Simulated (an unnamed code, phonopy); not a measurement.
# BiAs (hypothetical, Fm-3m): a volume series of phonon spectra, part 3 of 3

Wanted: mode Grüneisen parameters of BiAs (hypothetical) and a free-energy fit over volumes. The crystal structure is hypothetical: it was made by swapping elements on a known structure type.

unnamed code; DFT PBEsol, scalar-relativistic, plane waves, PAW.

So far. Step 12 (Single point at a scaled cell, V/V0 1.03): The run ends at a pressure of -1.97 GPa. Step 13 (Lattice dynamics at this volume, V/V0 1.03): The lowest solved frequency is -136 cm⁻¹, so the cell is unstable here at these settings (gap near zero, smearing on, k-mesh not tested) and gives no valid free energy.

**14. A cell at another volume, V/V0 0.97**

Symmetry fixes every atom, so a single point at the scaled cell gives the energy and pressure of this member.

The cell differs from the one that the last finished run ended in (a 4.244 → 4.160 Å, b 4.244 → 4.160 Å, c 4.244 → 4.160 Å).

input.yaml

```yaml
crystal:
  lattice:
    - [0.0, 2.9413598913, 2.9413598913]
    - [2.9413598913, 0.0, 2.9413598913]
    - [2.9413598913, 2.9413598913, 0.0]
  atoms:
    - { symbol: Bi, position: [0.5, 0.5, 0.5] }
    - { symbol: As, position: [0.0, 0.0, 0.0] }
kpoints:
  mp_grid: { grid: [12, 12, 12] }
hamiltonian:
  xc: pbesol
scf:
  occupations: { method: gaussian, width: 0.01 }
output:
  forces: true
  stress: true
  eigenvalues: true
```

Command:

```bash
> dft run input.yaml --threads 4 --pin off --max-ram 8192MiB --backend cpu --events-out ev --progress --plain --runs-dir out
```

Numbers of over 12 decimals in the logs are rounded to 6 here.

What it wrote:

```text
[...]
Crystal: 2 atoms, lattice volume = 50.895 Å³
Basis set: ecut = 420 eV, 965 PW (Γ), exchange–correlation on 60×60×60 points (8 copies of the dense FFT grid, shifted against one another)
Bands: 19, of which v1, the nominal top of the filled ones, is band 15 counted from 1 (14 counted from 0)
Symmetry: 48 space group operations
[...]
k-points: 72 of 1728
[...]
--- Band table (eV; the first three rows and the last of 72) ---
  k-point 0: bands = [... 11 lower, 5.3469, 9.7922, 9.7922, 9.7922, 15.3900, 15.3900, 15.3900, 17.2049]
  k-point 1: bands = [... 11 lower, 5.0398, 9.8135, 9.8135, 9.9481, 14.9423, 15.0142, 15.0142, 17.0041]
  k-point 2: bands = [... 11 lower, 4.2679, 9.8837, 9.8837, 10.2741, 14.0725, 14.2060, 14.2060, 16.9488]
  k-point 71: bands = [... 11 lower, 1.1080, 6.3089, 6.3089, 11.3844, 12.1702, 16.8933, 16.8933, 18.7499]
[key lines of the parts left out:]
SCF converged after 6 iterations
Free energy (F): -17055.001781 eV
Fermi energy:    11.484770 eV
P = ⅓ Tr σ = 2.3159 GPa (23.159 kbar)
```

Wall time 1.7 s (4 threads of Arm Neoverse N1, shared host); peak memory 0.39 GiB; 5.8 s of CPU time.

The run ends at a pressure of 2.32 GPa.

**15. Lattice dynamics at this volume, V/V0 0.97**

Phonons at this volume give one point of F(V, T); meshes stay fixed along the series.

input.yaml, the sections that differ from step 14:

```yaml
output:
  eigenvalues: true
phonons:
  method: dfpt
  qmesh: [4, 4, 4]
  temperatures: { t_max: 1000, t_step: 50 }
  qpath:
    path:
      - [[0.0, 0.0, 0.0], [0.5, 0.0, 0.5], [0.625, 0.25, 0.625]]
      - [[0.375, 0.375, 0.75], [0.0, 0.0, 0.0], [0.5, 0.5, 0.5], [0.5, 0.25, 0.75], [0.5, 0.0, 0.5]]
    npoints: 10
# crystal, kpoints, hamiltonian, scf: as in step 14
```

What it wrote:

```text
[...]
Crystal: 2 atoms, lattice volume = 50.895 Å³
Basis set: ecut = 420 eV, 965 PW (Γ), exchange–correlation on 60×60×60 points (8 copies of the dense FFT grid, shifted against one another)
Bands: 19, of which v1, the nominal top of the filled ones, is band 15 counted from 1 (14 counted from 0)
Symmetry: 48 space group operations
k-points: 72 of 1728
[...]
k-point 71: bands = [... 11 lower, 1.1080, 6.3089, 6.3089, 11.3844, 12.1702, 16.8933, 16.8933, 18.7499]
[...]
ASR residual: 8.231e-5 → 0.000e0 eV/Å²; symmetrization residual: 1.319e-5 eV/Å²
  ASR residual per site (eV/Å²): 8.23e-5 4.98e-6
  Γ frequencies (cm⁻¹): -119.53 -119.53 -119.53 0.00 0.00 0.00
--- Phonons (arbitrary-q DFPT): 8 irreducible q on the 4×4×4 mesh ---
[...]
interpolated dispersion: 62 rows × 6 modes
[...]
[key lines of the parts left out:]
SCF converged after 7 iterations
Free energy (F): -17055.001781 eV
Fermi energy:    11.484768 eV
```

Wall time 11 min (4 threads); peak memory 4.1 GiB.

No LO-TO term. The phonon branches at the labelled points (cm⁻¹):

```csv
point,branch 1,branch 2,branch 3,branch 4,branch 5,branch 6
Γ,-120,-120,-120,0,0,0
X,24,24,43,111,111,113
U,48,50,66,104,130,151
jump to K,48,50,66,104,130,151
Γ,-120,-120,-120,0,0,0
L,80,80,115,152,152,166
W,42,42,85,111,111,150
X,24,24,43,111,111,113
```

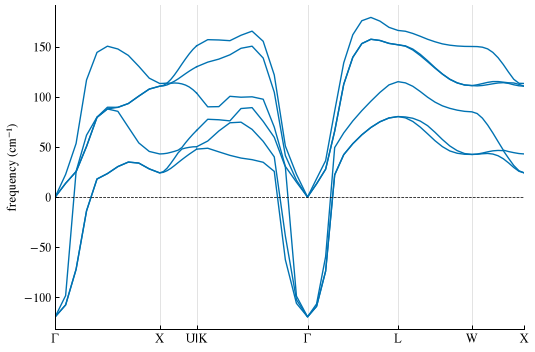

Phonon branches along the path.

The lowest solved frequency is -120 cm⁻¹, so the cell is unstable here at these settings (gap near zero, smearing on, k-mesh not tested) and gives no valid free energy.

**16. A cell at another volume, V/V0 1.05**

Symmetry fixes every atom, so a single point at the scaled cell gives the energy and pressure of this member.

The cell differs from the one that the last finished run ended in (a 4.160 → 4.271 Å, b 4.160 → 4.271 Å, c 4.160 → 4.271 Å).

input.yaml, the sections that differ from step 15:

```yaml
crystal:
  lattice:
    - [0.0, 3.0200955794, 3.0200955794]
    - [3.0200955794, 0.0, 3.0200955794]
    - [3.0200955794, 3.0200955794, 0.0]
  atoms:
    - { symbol: Bi, position: [0.5, 0.5, 0.5] }
    - { symbol: As, position: [0.0, 0.0, 0.0] }
output:
  forces: true
  stress: true
  eigenvalues: true
# kpoints, hamiltonian, scf: as in step 15
# phonons: removed
```

What it wrote:

```text
[...]
Crystal: 2 atoms, lattice volume = 55.092 Å³
Basis set: ecut = 420 eV, 1067 PW (Γ), exchange–correlation on 60×60×60 points (8 copies of the dense FFT grid, shifted against one another)
Bands: 19, of which v1, the nominal top of the filled ones, is band 15 counted from 1 (14 counted from 0)
Symmetry: 48 space group operations
[...]
k-points: 72 of 1728
[...]
--- Band table (eV; the first three rows and the last of 72) ---
  k-point 0: bands = [... 11 lower, 3.6329, 8.6712, 8.6712, 8.6712, 13.8303, 13.8303, 13.8303, 15.9638]
  k-point 1: bands = [... 11 lower, 3.3992, 8.6917, 8.6917, 8.7725, 13.4201, 13.5024, 13.5024, 15.7857]
  k-point 2: bands = [... 11 lower, 2.7848, 8.7591, 8.7591, 9.0007, 12.6036, 12.7761, 12.7761, 15.7213]
  k-point 71: bands = [... 11 lower, 0.0610, 5.5030, 5.5030, 10.0834, 10.7836, 15.5187, 15.5187, 16.9863]
[key lines of the parts left out:]
SCF converged after 6 iterations
Free energy (F): -17054.986240 eV
Fermi energy:    10.113617 eV
P = ⅓ Tr σ = -3.1092 GPa (-31.092 kbar)
```

Wall time 1.8 s (4 threads); peak memory 0.39 GiB; 6.1 s of CPU time.

The run ends at a pressure of -3.11 GPa.

**17. Lattice dynamics at this volume, V/V0 1.05**

The same q-mesh and k-mesh are kept at every volume, so that much of their error can cancel in the differences.

input.yaml, the sections that differ from step 16:

```yaml
output:
  eigenvalues: true
phonons:
  method: dfpt
  qmesh: [4, 4, 4]
  temperatures: { t_max: 1000, t_step: 50 }
  qpath:
    path:
      - [[0.0, 0.0, 0.0], [0.5, 0.0, 0.5], [0.625, 0.25, 0.625]]
      - [[0.375, 0.375, 0.75], [0.0, 0.0, 0.0], [0.5, 0.5, 0.5], [0.5, 0.25, 0.75], [0.5, 0.0, 0.5]]
    npoints: 10
# crystal, kpoints, hamiltonian, scf: as in step 16
```

What it wrote:

```text
[...]
Crystal: 2 atoms, lattice volume = 55.092 Å³
Basis set: ecut = 420 eV, 1067 PW (Γ), exchange–correlation on 60×60×60 points (8 copies of the dense FFT grid, shifted against one another)
Bands: 19, of which v1, the nominal top of the filled ones, is band 15 counted from 1 (14 counted from 0)
Symmetry: 48 space group operations
k-points: 72 of 1728
[...]
k-point 71: bands = [... 11 lower, 0.0609, 5.5030, 5.5030, 10.0833, 10.7836, 15.5187, 15.5187, 16.9863]
[...]
ASR residual: 4.785e-5 → 0.000e0 eV/Å²; symmetrization residual: 1.166e-5 eV/Å²
  ASR residual per site (eV/Å²): 4.79e-5 2.57e-5
  Γ frequencies (cm⁻¹): -139.94 -139.94 -139.94 0.00 0.00 0.00
--- Phonons (arbitrary-q DFPT): 8 irreducible q on the 4×4×4 mesh ---
[...]
interpolated dispersion: 62 rows × 6 modes
[...]
[key lines of the parts left out:]
SCF converged after 8 iterations
Free energy (F): -17054.986240 eV
Fermi energy:    10.113608 eV
```

Run time: 11 min. Hardware: 4 threads; peak memory 4.4 GiB; 44 min of CPU time.

The lowest solved frequency is -140 cm⁻¹, so the cell is unstable here at these settings (gap near zero, smearing on, k-mesh not tested) and gives no valid free energy.

**18. Mode Grüneisen parameters**

This step: DFT PBEsol, scalar-relativistic, plane waves, PAW (phonopy 4.10.0).

Volume series, by row:

```csv
V/V0,V (Å³/atom),pressure (GPa),E - E0 (meV/atom),gap (eV),zero-point energy (meV/atom),lowest on the path (cm⁻¹),highest at Gamma without the LO-TO term (cm⁻¹)
0.97,25.45,2.316,5.549,0.021,-,-119.5,0
0.985,25.84,1.113,1.349,0.058,-,-124.3,0
1,26.23,0,0,0.089,-,-128.4,0
1.015,26.63,-1.025,1.275,0.084,-,-132.2,0
1.03,27.02,-1.968,4.966,0.079,-,-135.7,0
1.05,27.55,-3.109,13.31,0.058,-,-139.9,0
```

Table of optical frequency at Gamma without the LO-TO term, mode 1 by V/V0:

```csv
V/V0,"optical frequency at Gamma without the LO-TO term, mode 1 (cm⁻¹)"
0.9700,-120
0.9850,-124
1.0000,-128
1.0150,-132
1.0300,-136
1.0500,-140
```

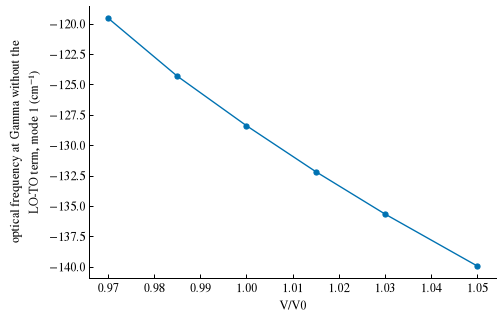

Optical frequency at Gamma without the LO-TO term, mode 1, plotted against V/V0.

**19. Outcome**

```yaml
lowest_frequency_over_the_volumes: -140 cm⁻¹
```

Imaginary modes appear at V/V0 = 0.97, 0.985, 1, 1.015, 1.03 and 1.05, so too few stable volumes remain for a free-energy fit. Mode Grüneisen parameters diverge near a vanishing branch and are not given. The gap is near zero in part of this series and the runs use smearing, so partly filled states at the band edge can make or hide a soft mode on these k-meshes; denser meshes were not tried. The softest solved mode at V/V0 = 1.05 is 140i cm⁻¹ at q = (0, 0, 0), and 3 of 8 solved wavevectors carry a mode beyond 8i cm⁻¹. The PAW files were made for PBE and are used here under another functional, for which the program regenerates the frozen cores.

[Logs are printed without paths, hosts, clocks, repeated set-up lines and the standing remarks that a program may print on its own settings, such as how far it seeks lower states.]

[Hosts, paths, dates, database ids (printed as entryN), source tags and the programs' standing remarks are cut or masked in the printed files.]

[A step with changed settings may run another functional than the one named; its input shows which.]

[Of the runs on displaced cells, only some may be shown.]
